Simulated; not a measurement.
```sh
dft run in.yaml --threads 8 --pin off --events-out ev --progress --plain --max-ram 19148MiB
```

```yaml
crystal:
  periodic: [false, false, false]
  atoms:
    - {symbol: Ge, position_ang: [0.318569, 1.816876, -0.255998]}
    - {symbol: H, position_ang: [-2.041766, -1.654730, -1.824316]}
    - {symbol: H, position_ang: [0.856904, 1.964329, -1.686973]}
    - {symbol: H, position_ang: [-1.033924, 2.522626, -0.077346]}
    - {symbol: H, position_ang: [1.343317, 2.418351, 0.739133]}
    - {symbol: H, position_ang: [-1.605561, -1.144853, -1.488856]}
    - {symbol: N, position_ang: [0.027813, 0.020341, 0.025573]}
    - {symbol: C, position_ang: [1.123398, -0.870247, -0.276474]}
    - {symbol: C, position_ang: [-0.660041, -0.343665, 1.241730]}
    - {symbol: H, position_ang: [1.598530, -0.587643, -1.219039]}
    - {symbol: H, position_ang: [0.749780, -1.895318, -0.390545]}
    - {symbol: H, position_ang: [1.901172, -0.889613, 0.505214]}
    - {symbol: H, position_ang: [-1.502977, 0.328116, 1.421214]}
    - {symbol: H, position_ang: [-0.012583, -0.324558, 2.134354]}
    - {symbol: H, position_ang: [-1.062531, -1.360212, 1.152232]}
basis:
  gaussian: {orbitals: def2-TZVPP}
hamiltonian: {xc: r2scan, dispersion: d4}
```

Describe the molecule in this file.

The species is C₂H₁₁GeN. Judged by distances it falls into 2 fragments: C2H9GeN, H2. The point group is Cs. Coordination, clear cases only: 1 Ge tetrahedral; 2 C tetrahedral.

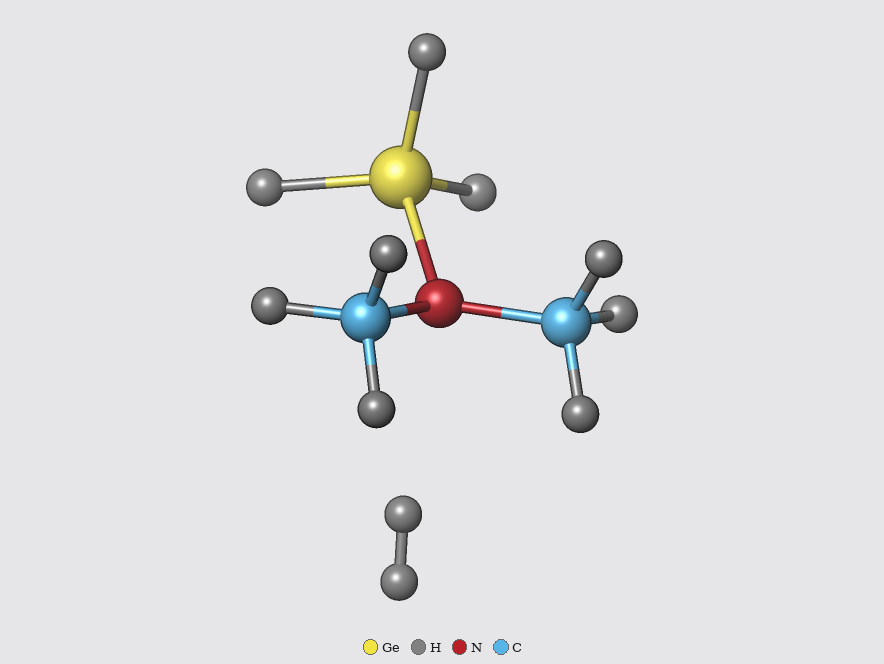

Cost: a run of the r2SCAN-D4/def2-TZVPP calculation behind this (15 atoms in its input) took 3.6 s on 8 threads of Arm Neoverse V2. The host was shared, and the program was a development build.
